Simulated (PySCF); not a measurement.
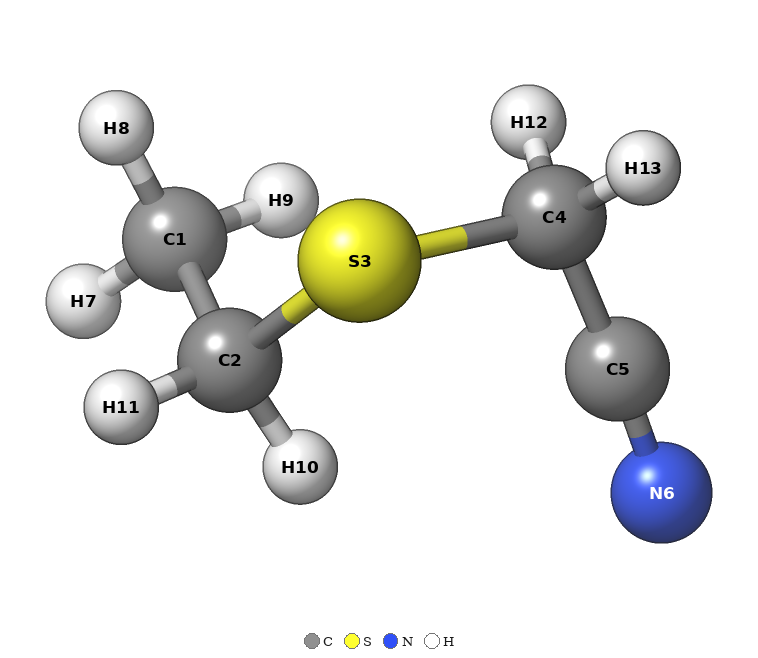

The geometry was computed by an optimisation with GFN2-xTB. No frequency run is at hand to confirm it as a minimum. Properties computed with B3LYP/pcJ-1 indirect spin-spin coupling, non-relativistic, gas phase (PySCF 2.14.0). Isotopes: 13C, 1H, 15N, 33S.

Give the spin–spin coupling constants of these pairs, with the number of bonds between them: C5/N6, C4/N6, N6/H13, N6/H12.

```tsv
pair	bonds apart	J (Hz)
C5, N6	1	−21.8
C4, N6	2	3.5
N6, H13	3	−1.6
N6, H12	3	−1.6
```

Timing: the B3LYP/pcJ-1 indirect spin-spin coupling run behind this (13 atoms in its input) took 40 s of wall time on one thread (processor not recorded).
